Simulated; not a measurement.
# The black arsenene monolayer under a gate

Aim: charge, voltage and capacitance of the black arsenene monolayer in a field-effect set-up.

Program: an electronic-structure code. Level of theory: plane-wave DFT, PBE-D3(BJ), built-in PAW. Results are calculated unless marked as measured.

## Step 1: The structure

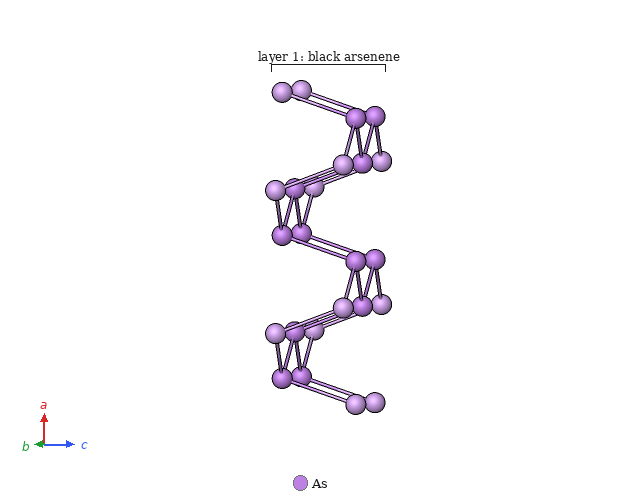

The cell as given, from the side, with the c axis across the page (arsenic purple). 2×1×1 cells are drawn. Some periodic images of atoms are drawn too.

The cell holds 4 atoms: 4 As. Its edges and angles: a = 4.750 Å, b = 3.680 Å, c = 35.980 Å, α = 90.0°, β = 90.0°, γ = 90.0°. Vacuum lies along c.

## Step 2: Relaxation

The starting cell is a guess, so the in-plane lattice and the atoms are relaxed first, with the slab cut off from its images along the normal.

Input file input.yaml:

```yaml
crystal:
  lattice:
    - [4.75, 0.0, 0.0]
    - [0.0, 3.68, 0.0]
    - [0.0, 0.0, 35.98]
  atoms:
    - { symbol: As, position: [0.09, 0.0, 0.4655364091] }
    - { symbol: As, position: [0.41, 0.5, 0.468315731] }
    - { symbol: As, position: [0.91, 0.0, 0.5344635909] }
    - { symbol: As, position: [0.59, 0.5, 0.531684269] }
  periodic: [true, true, false]
kpoints:
  mp_grid: { grid: [8, 8, 1] }
hamiltonian:
  xc: pbe
  dispersion: d3bj
scf:
  occupations: { method: fermi_dirac, width: 0.05 }
  convergence: { dr2_threshold: 1.0e-09 }
relax:
  f_tol: 0.004
  max_steps: 90
  cell: {}
output:
  write_potential: true
  write_density: true
  volumetric_format: npy
```

Launch:

```
$ dft run input.yaml --threads 4 --pin off --max-ram 12288MiB --backend cpu --events-out ev --progress --plain --runs-dir out
```

Numbers of over 12 decimals in the logs are rounded to 6 here.

The program printed:

```text
Warning: relax.cell: scf.convergence.dr2_threshold = 1e-9 eV is looser than the 2.56821170234e-10 eV advised for a relaxation that steers and ends on the stress (1e-10 eV for each atom of the cell: 4, times the square of relax.cell.stress_2d_tol = 0.05 N/m over 12.5 Å (the atoms' height at the walk's start and 5 Å past either face), 4.006e-2 GPa, over a crystal's default 0.05). What an SCF threshold leaves in a stress goes as its square root, and in the free energy as the threshold itself, and one threshold admits the most on a small cell: [figures from the program's tests cut] Set scf.convergence.dr2_threshold to 2.56821170234e-10 eV or tighter. [rest of the remark cut]
Engine: dft, aarch64-unknown-linux-gnu
Pseudopotentials: kind: paw
Pseudopotential: As, paw, valence charge 15, recommended cutoff 420 eV (normal), As.paw
Functional definition: PBE
  parameter kappa = 0.804
  parameter beta = 0.066725
  exchange = pbe_x(kappa = kappa, mu = beta*pi^2/3)
  correlation = pbe_c(beta = beta)
Crystal: 4 atoms, lattice volume = 628.930 Å³
Basis set: ecut = 420 eV, 12215 PW (Γ), exchange–correlation on 64×50×486 points (8 copies of the dense FFT grid, shifted against one another)
Bands: 36, of which v1, the nominal top of the filled ones, is band 30 counted from 1 (29 counted from 0)
Symmetry: 4 space group operations
Space group: P2/m (ITA 10), of the structure as read, at distance tolerance 8.6e-5 Å
k-points: 25 of 64
Non-local potential: As, projectors of the file, l = 0: 2, l = 1: 2, l = 2: 3, l = 3: 1
PAW form: soft (Blöchl's): semilocal exchange-correlation on the pseudo side does not see the compensation charge
PAW one-centre angular grid: As, 590 points (default); XC on 64 Gauss nodes
Initial density: superposition of atomic densities (neutral atoms: chi_scale 0, normalization atom), corrected by the library's trained network
Initial wavefunctions: pseudopotential atomic-orbital guess
Functional: x = pbe(κ = 0.804, μ = 0.219515), c = pbe(β = 0.066725)
SCF iter   1: F=—  HF=-19425.020503 eV  |F-HF|=—  |Δ(HF+E_count)|=         —  Δρ=9.18e-4  dr2=1.22e-2  ethr=1.77e-3  ⟨swp⟩=10.0  Hψ=4436  notcnv=0
preconditioner: auto → Resta (q_TF=auto, 1.844 Å⁻¹)  ε∞=1.5  [insulator: Δε(μ)=0.340 eV  Ē_g=9.095 eV  σ=0.050 eV  W_gap=0.94  n_scr=64 (ndim 8)  ℏωp=6.6 eV  f_vac=0.817  D(μ)=0.05/eV (n_scr^D=0)  ε∞_Penn≈1.5  vacuum switching on, ρ_ref=6.0e-3 e/Å³]
SCF iter   2: F=—  HF=-19425.016104 eV  |F-HF|=—  |Δ(HF+E_count)|=   4.40e-3  Δρ=3.95e-4  dr2=8.99e-4  ethr=2.03e-5  ⟨swp⟩=4.2  Hψ=2492  notcnv=0  defer=22
SCF iter   3: F=—  HF=-19425.016706 eV  |F-HF|=—  |Δ(HF+E_count)|=   6.01e-4  Δρ=1.89e-4  dr2=1.58e-4  ethr=1.50e-6  ⟨swp⟩=3.3  Hψ=1285  notcnv=0  defer=22
SCF iter   4: F=—  HF=-19425.017040 eV  |F-HF|=—  |Δ(HF+E_count)|=   3.34e-4  Δρ=5.14e-5  dr2=1.26e-5  ethr=2.64e-7  ⟨swp⟩=2.9  Hψ=1277  notcnv=0  defer=22
SCF iter   5: F=—  HF=-19425.017090 eV  |F-HF|=—  |Δ(HF+E_count)|=   4.99e-5  Δρ=8.94e-6  dr2=4.40e-7  ethr=2.09e-8  ⟨swp⟩=3.0  Hψ=1372  notcnv=0  defer=22
SCF iter   6: F=—  HF=-19425.017113 eV  |F-HF|=—  |Δ(HF+E_count)|=   2.32e-5  Δρ=1.90e-6  dr2=3.93e-8  ethr=7.33e-10  ⟨swp⟩=3.6  Hψ=1933  notcnv=0  defer=22
SCF iter   7: F=—  HF=-19425.017113 eV  |F-HF|=—  |Δ(HF+E_count)|=   1.37e-8  Δρ=7.60e-7  dr2=7.52e-9  ethr=6.54e-11  ⟨swp⟩=3.0  Hψ=1716  notcnv=0  defer=22
SCF iter   8: F=-19425.017113 eV  HF=-19425.017113 eV  |F-HF|=2.72e-9  |Δ(HF+E_count)|=   9.33e-9  Δρ=1.99e-7  dr2=2.05e-10  ethr=1.67e-12  ⟨swp⟩=9.2  Hψ=6986  notcnv=0
SCF 1 converged in 8 iterations: F = -19425.017113 eV  dr2 = 2.05e-10
  greatest PAW one-centre occupation: 0.999 electrons in one spin orbital (limit 2), on the As atom at site 2 (counted from 0), in its partial waves of l = 2
relax step   1: F+E_penalty+E_count = -19425.01711324 eV  Δ(F+E_penalty+E_count) = +0.000e0 eV  max|allowed force component| = 1.609e0 eV/Å  Δτ_max = 0.0000 Å  P = +2.354 N/m  Ω = 628.930 Å³  fix = [c, alpha, beta]  reactions: c +0.000 N/m; beta +0.000 N/m/rad  (8 SCF iters, accepted)
Crystal: 4 atoms, lattice volume = 610.194 Å³
Basis set: ecut = 420 eV, 11801 PW (Γ), exchange–correlation on 64×50×486 points (8 copies of the dense FFT grid, shifted against one another)
Initial density: handed on by an earlier stage of this run
Initial wavefunctions: those handed on with the density
iter 1 solved again at ethr=1.77e-4 eV; its pass at ethr=3.10e-3 eV (dr2=1.06e-1 eV) is discarded
SCF iter   1: F=—  HF=-19425.328143 eV  |F-HF|=—  |Δ(HF+E_count)|=         —  Δρ=4.42e-3  dr2=1.09e-1  ethr=1.77e-4  ⟨swp⟩=2.2  Hψ=5437  notcnv=0
preconditioner: auto → Resta (q_TF=auto, 1.854 Å⁻¹)  ε∞=1.6  [insulator: Δε(μ)=0.606 eV  Ē_g=8.885 eV  σ=0.050 eV  W_gap=1.00  n_scr=64 (ndim 8)  ℏωp=6.7 eV  f_vac=0.815  D(μ)=0.01/eV (n_scr^D=0)  ε∞_Penn≈1.6  vacuum switching on, ρ_ref=5.7e-3 e/Å³]
SCF iter   2: F=—  HF=-19425.306511 eV  |F-HF|=—  |Δ(HF+E_count)|=   2.16e-2  Δρ=2.07e-3  dr2=1.60e-2  ethr=1.77e-4  ⟨swp⟩=3.8  Hψ=1536  notcnv=0  defer=1
SCF iter   3: F=—  HF=-19425.305929 eV  |F-HF|=—  |Δ(HF+E_count)|=   5.81e-4  Δρ=9.91e-4  dr2=3.52e-3  ethr=2.67e-5  ⟨swp⟩=3.2  Hψ=1980  notcnv=0  defer=5
SCF iter   4: F=—  HF=-19425.306201 eV  |F-HF|=—  |Δ(HF+E_count)|=   2.72e-4  Δρ=1.99e-4  dr2=1.84e-4  ethr=5.87e-6  ⟨swp⟩=3.7  Hψ=1957  notcnv=0  defer=5
SCF iter   5: F=—  HF=-19425.306227 eV  |F-HF|=—  |Δ(HF+E_count)|=   2.60e-5  Δρ=2.97e-5  dr2=5.75e-6  ethr=3.07e-7  ⟨swp⟩=3.4  Hψ=1691  notcnv=0  defer=5
SCF iter   6: F=—  HF=-19425.306234 eV  |F-HF|=—  |Δ(HF+E_count)|=   6.57e-6  Δρ=9.49e-6  dr2=9.18e-7  ethr=9.59e-9  ⟨swp⟩=3.7  Hψ=2012  notcnv=0  defer=5
SCF iter   7: F=—  HF=-19425.306234 eV  |F-HF|=—  |Δ(HF+E_count)|=   5.60e-9  Δρ=2.87e-6  dr2=4.79e-8  ethr=1.53e-9  ⟨swp⟩=3.9  Hψ=1913  notcnv=0  defer=5
SCF iter   8: F=—  HF=-19425.306234 eV  |F-HF|=—  |Δ(HF+E_count)|=   4.12e-8  Δρ=7.25e-7  dr2=3.61e-9  ethr=7.98e-11  ⟨swp⟩=4.0  Hψ=1959  notcnv=0  defer=5
SCF iter   9: F=-19425.306234 eV  HF=-19425.306234 eV  |F-HF|=7.28e-12  |Δ(HF+E_count)|=   1.32e-9  Δρ=1.76e-7  dr2=2.20e-10  ethr=1.67e-12  ⟨swp⟩=10.7  Hψ=6150  notcnv=0
SCF 2 converged in 9 iterations: F = -19425.306234 eV  dr2 = 2.20e-10
  greatest PAW one-centre occupation: 0.999 electrons in one spin orbital (limit 2), on the As atom at site 3 (counted from 0), in its partial waves of l = 2
[...]
preconditioner: auto → Resta (q_TF=auto, 1.862 Å⁻¹)  ε∞=1.6  [insulator: Δε(μ)=0.318 eV  Ē_g=8.958 eV  σ=0.050 eV  W_gap=0.92  n_scr=68 (ndim 8)  ℏωp=6.8 eV  f_vac=0.815  D(μ)=0.07/eV (n_scr^D=0)  ε∞_Penn≈1.6  vacuum switching on, ρ_ref=5.8e-3 e/Å³]
SCF iter   2: F=—  HF=-19425.387471 eV  |F-HF|=—  |Δ(HF+E_count)|=   6.45e-3  Δρ=1.22e-3  dr2=4.78e-3  ethr=5.19e-5  ⟨swp⟩=2.6  Hψ=1261  notcnv=0
SCF iter   3: F=—  HF=-19425.387711 eV  |F-HF|=—  |Δ(HF+E_count)|=   2.40e-4  Δρ=4.29e-4  dr2=8.00e-4  ethr=7.96e-6  ⟨swp⟩=3.9  Hψ=1974  notcnv=0
SCF iter   4: F=—  HF=-19425.387692 eV  |F-HF|=—  |Δ(HF+E_count)|=   1.91e-5  Δρ=1.18e-4  dr2=5.34e-5  ethr=1.33e-6  ⟨swp⟩=3.6  Hψ=1881  notcnv=0
SCF iter   5: F=—  HF=-19425.387716 eV  |F-HF|=—  |Δ(HF+E_count)|=   2.34e-5  Δρ=1.78e-5  dr2=3.35e-6  ethr=8.89e-8  ⟨swp⟩=3.5  Hψ=1932  notcnv=0
SCF iter   6: F=—  HF=-19425.387735 eV  |F-HF|=—  |Δ(HF+E_count)|=   1.97e-5  Δρ=7.02e-6  dr2=2.76e-7  ethr=5.59e-9  ⟨swp⟩=3.9  Hψ=1954  notcnv=0
SCF iter   7: F=—  HF=-19425.387735 eV  |F-HF|=—  |Δ(HF+E_count)|=   1.08e-7  Δρ=2.00e-6  dr2=1.74e-8  ethr=4.61e-10  ⟨swp⟩=3.0  Hψ=1289  notcnv=0
SCF iter   8: F=-19425.387735 eV  HF=-19425.387735 eV  |F-HF|=1.49e-10  |Δ(HF+E_count)|=   1.79e-8  Δρ=3.78e-7  dr2=8.49e-10  ethr=1.67e-12  ⟨swp⟩=9.5  Hψ=7092  notcnv=0
SCF 3 converged in 8 iterations: F = -19425.387735 eV  dr2 = 8.49e-10
relax step   3: F+E_penalty+E_count = -19425.38773536 eV  Δ(F+E_penalty+E_count) = -8.150e-2 eV  max|allowed force component| = 4.721e-2 eV/Å  Δτ_max = 0.0988 Å  P = +0.450 N/m  Ω = 593.425 Å³  energy of the carried Pulay correction = +7.352e-4 eV  fix = [c, alpha, beta]  reactions: c +0.000 N/m; beta +0.000 N/m/rad  (8 SCF iters, accepted)
[...]
relax step   4: F+E_penalty+E_count = -19425.39073397 eV  Δ(F+E_penalty+E_count) = -2.999e-3 eV  max|allowed force component| = 1.713e-2 eV/Å  Δτ_max = 0.0115 Å  P = +0.131 N/m  Ω = 599.075 Å³  energy of the carried Pulay correction = +6.153e-4 eV  fix = [c, alpha, beta]  reactions: c -0.000 N/m; beta -0.000 N/m/rad  (7 SCF iters, accepted)
[...]
relax step   5: F+E_penalty+E_count = -19425.39097901 eV  Δ(F+E_penalty+E_count) = -2.450e-4 eV  max|allowed force component| = 6.143e-3 eV/Å  Δτ_max = 0.0020 Å  P = +0.009 N/m  Ω = 600.313 Å³  energy of the carried Pulay correction = +5.892e-4 eV  fix = [c, alpha, beta]  reactions: c +0.000 N/m; beta +0.000 N/m/rad  (6 SCF iters, accepted)
[...]
relax step   6: F+E_penalty+E_count = -19425.39099059 eV  Δ(F+E_penalty+E_count) = -1.158e-5 eV  max|allowed force component| = 1.620e-3 eV/Å  Δτ_max = 0.0008 Å  P = -0.002 N/m  Ω = 600.297 Å³  energy of the carried Pulay correction = +5.896e-4 eV  fix = [c, alpha, beta]  reactions: c +0.000 N/m; beta +0.000 N/m/rad  (5 SCF iters, accepted)
Initial wavefunctions: pseudopotential atomic-orbital guess (no wavefunctions were taken with the density)
iter 1 solved again at ethr=2.73e-7 eV; its pass at ethr=3.10e-3 eV (dr2=1.64e-4 eV) is discarded
SCF iter   1: F=—  HF=-19425.390452 eV  |F-HF|=—  |Δ(HF+E_count)|=         —  Δρ=1.22e-5  dr2=2.26e-7  ethr=2.73e-7  ⟨swp⟩=5.6  Hψ=7762  notcnv=0
preconditioner: auto → Resta (q_TF=auto, 1.859 Å⁻¹)  ε∞=1.6  [insulator: Δε(μ)=0.389 eV  Ē_g=8.915 eV  σ=0.050 eV  W_gap=0.96  n_scr=68 (ndim 8)  ℏωp=6.8 eV  f_vac=0.816  D(μ)=0.04/eV (n_scr^D=0)  ε∞_Penn≈1.6  vacuum switching on, ρ_ref=5.8e-3 e/Å³]
SCF iter   2: F=—  HF=-19425.390493 eV  |F-HF|=—  |Δ(HF+E_count)|=   4.10e-5  Δρ=7.10e-6  dr2=9.66e-8  ethr=3.76e-10  ⟨swp⟩=4.3  Hψ=2338  notcnv=0
SCF iter   3: F=—  HF=-19425.390497 eV  |F-HF|=—  |Δ(HF+E_count)|=   4.18e-6  Δρ=2.24e-6  dr2=8.84e-9  ethr=1.61e-10  ⟨swp⟩=2.2  Hψ=1197  notcnv=0
SCF iter   4: F=-19425.390498 eV  HF=-19425.390498 eV  |F-HF|=9.93e-9  |Δ(HF+E_count)|=   9.49e-7  Δρ=2.84e-7  dr2=6.21e-10  ethr=1.67e-12  ⟨swp⟩=14.7  Hψ=8148  notcnv=0
SCF 7 converged in 4 iterations: F = -19425.390498 eV  dr2 = 6.21e-10
relax step   7: F+E_penalty+E_count = -19425.39049775 eV  Δ(F+E_penalty+E_count) = +4.928e-4 eV  max|allowed force component| = 1.584e-3 eV/Å  Δτ_max = 0.0000 Å  P = -0.003 N/m  Ω = 600.297 Å³  fix = [c, alpha, beta]  reactions: c +0.000 N/m; beta +0.000 N/m/rad  stress off target by 6.72e-3 N/m on what of the cell is left free  SCF on the basis re-selected at this cell (its energy is not comparable with the rows above)  (4 SCF iters)
basis re-selected at this cell: Δ(F+E_penalty+E_count) = +4.928e-4 eV, ΔP = -0.002 N/m vs the last step (what re-selecting the basis moved, of the pressure what is left beyond the Pulay correction that the steps carried, after the strain that the cell walked since its last selection, with what the two solves' SCF thresholds leave and, on support functions, any second-order correction that the steps lacked; it is no m [...]
WARN: The input density's exchange-correlation potential varies sharply where the density is thin. Do not read a vacuum level from v_tot or v_xc, or from such a field of the output density. On a cell that repeats whose density bears no net charge and no dipole along the vacuum's axis use v_es (v_loc + v_h of the components); under efield.dipole_correction with no amplitude use v_es + v_field, which holds any external [...]
SCF converged after 4 iterations
Free energy (F): -19425.390498 eV
Harris-Foulkes:  -19425.390498 eV  (|F-HF|=9.93e-9)
Internal energy: -19425.389972 eV  (E = F + TS)
E sigma→0 (E₀):  -19425.390235 eV
Entropy (-TS):   -0.000525 eV (-0.131 meV/atom)
Fermi energy:    -3.992076 eV
--- Per-component energies (eV) ---
  E_band       = -1810.571873
  E_kinetic    = 409.273311
  E_local      = -153774.959802  (includes V_loc(G=0)·N_el)
  E_nonlocal   = -2682.716019
  E_hartree    = 76810.831588
  E_xc         = -315.946890
  E_vxc        = -315.388153  (∫ρ·V_xc dr)
  E_paw        = -7338.606138  (= ΣΔE_a)
  E_vpaw       = 931.558607  (= ΣTr[D̂ρ^β])
  E_aug_tail   = 0.000029  (compensation charges beyond the density's cutoff)
  E_ewald      = 67467.762364
  E_disp       = -1.028414  (pairwise vdW)
  E_smearing   = -0.000525  (= −TS)
  E_closure    = -0.000000  (closes the sum)
  Σ components = -19425.390498   (vs F -19425.390498, Δ=0.00e0)
--- Forces (eV/Å), atoms counted from 1 ---
  atom   1  As    -0.00053588    -0.00000000     0.00158431
  atom   2  As    -0.00077358     0.00000000     0.00158407
  atom   3  As     0.00053588     0.00000000    -0.00158431
  atom   4  As     0.00077358    -0.00000000    -0.00158407
  max |Σ_I F_I| component: 4.34e-19 eV/Å
--- 2D stress c σ (N/m, compression-positive) ---
       -0.006720      -0.000000      -0.000000
       -0.000000      -0.000204      -0.000000
       -0.000000      -0.000000      -0.000000
  P = ½ c Tr σ = -0.0035 N/m
--- Band table (eV; the first three rows and the last of 25) ---
  k-point 0: bands = [... 26 lower, -7.4352, -6.2425, -5.7720, -4.5250, -3.8089, -2.3884, -1.8129, -1.1069, ... 2 higher]
  k-point 1: bands = [... 26 lower, -7.8321, -6.1731, -6.1395, -4.6663, -3.6614, -1.9175, -1.4351, -1.3480, ... 2 higher]
  k-point 2: bands = [... 26 lower, -7.8176, -6.5403, -5.9444, -5.1157, -3.2329, -3.1748, -1.8384, -1.2214, ... 2 higher]
  k-point 24: bands = [... 26 lower, -8.4988, -8.4983, -6.0711, -6.0701, -1.8190, -1.8176, 0.2990, 0.2992, ... 2 higher]
  the weakly bound empty levels are not read free of the cell's end (no_gap_told)
--- Relaxed structure (6 steps of the walk, 6 accepted, 1 SCFs on fresh bases) ---
  F+E_penalty+E_count = -19425.39049775 eV   max|allowed force component| = 1.584e-3 eV/Å   (the final SCF, on the basis selected at the relaxed cell)
  cell:  # Å, volume = 600.2972 Å³
    - [4.512235, 0.0, 0]
    - [0.0, 3.697545, 0.0]
    - [0, 0.0, 35.98]
  atoms:
    - { symbol: As, position: [0.062836, 0.0, 0.466582] }
    - { symbol: As, position: [0.437250, 0.500000, 0.466582] }
    - { symbol: As, position: [0.937164, 0.0, 0.533418] }
    - { symbol: As, position: [0.562750, 0.500000, 0.533418] }
```

Elapsed: 68 s, on 4 threads of Arm Neoverse V1, shared host; peak memory 1.2 GiB; 4.4 min of CPU time.

The steps of the relaxation:

```csv
step,energy less that of the first step (eV),largest force component (eV/Å),volume (Å³)
1,0.0000,1.6093,628.93
2,-0.2891,0.5511,610.19
3,-0.3706,0.0472,593.42
4,-0.3736,0.0171,599.07
5,-0.3739,0.0061,600.31
6,-0.3739,0.0016,600.30
7*,-0.3734,0.0016,600.30
```

Relaxation steps marked * repeat the geometry before them on a plane-wave basis chosen anew for their cell, so energy and pressure can jump there.

Forces are held to the 4 operations that the run works with; a distortion that breaks them can't arise in this run.

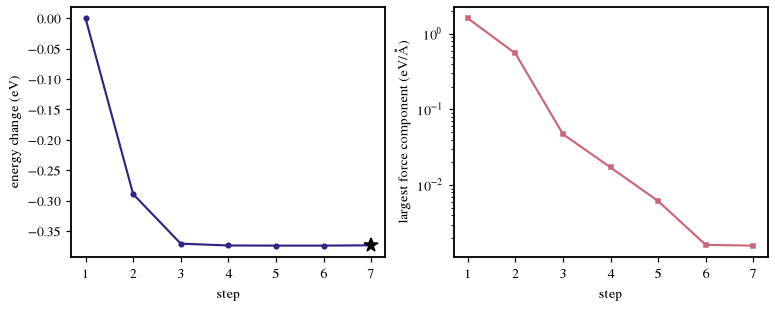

Energy and largest force along the relaxation. Stars mark steps on a basis chosen anew.

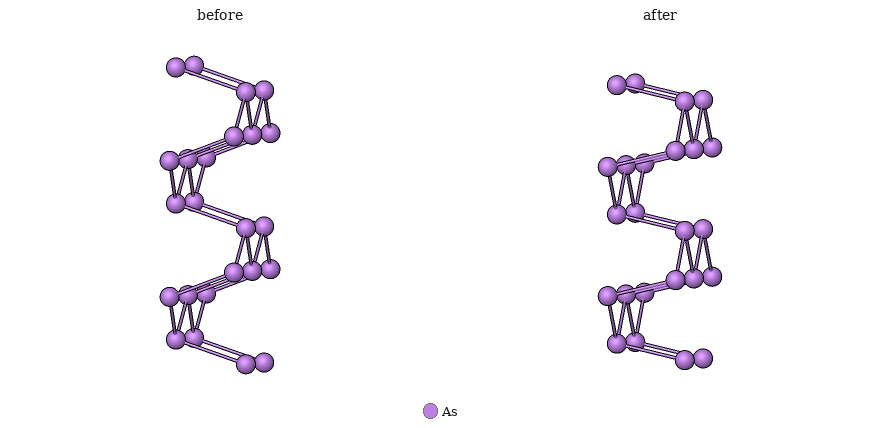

Before and after, at one scale.

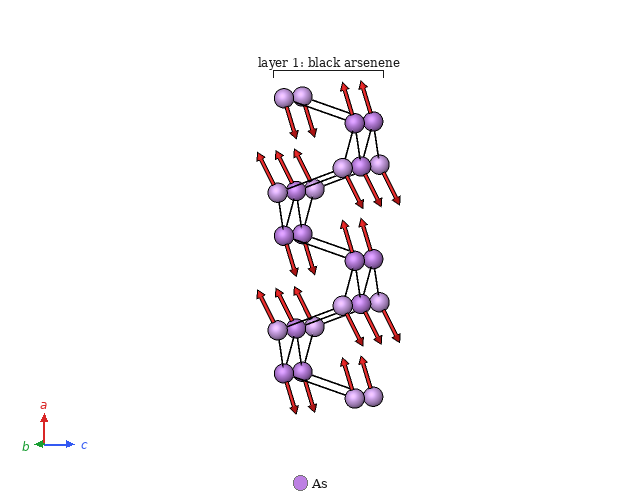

Displacements in the relaxation, exaggerated, measured against the changing cell; the longest in the cell stands for 0.14 Å. 2×1×1 cells are drawn. Some periodic images of atoms are drawn too.

```csv
cell as run,before,after,change
a (Å),4.750,4.512,-5.0 %
b (Å),3.680,3.698,+0.5 %
```

The atoms that moved most (Å, along periodic axes as changes of fractional coordinates times the final cell, across vacuum about the mean position):

```csv
atom,dx,dy,dz,length
As4,-0.123,0.000,0.062,0.138
As2,0.123,0.000,-0.062,0.138
As3,0.123,0.000,-0.038,0.128
As1,-0.123,0.000,0.038,0.128
```

This step gave:

| Quantity | Value |
| --- | --- |
| energy at zero smearing | -19425.3902 eV |

The lattice constant a goes from 4.750 to 4.512 Å.

(Part 1 of 4 ends here.)

[Logs are printed without paths, hosts, clocks, repeated set-up lines and the standing remarks that a program may print on its own settings, such as how far it seeks lower states.]

[Hosts, paths, dates, database ids (printed as entryN), source tags and the programs' standing remarks are cut or masked in the printed files.]

[Maps of the electrostatic potential energy from the program leave out the sawtooth potential of an applied field or a dipole correction, so their vacuum need not be flat; planar profiles and work functions include it.]
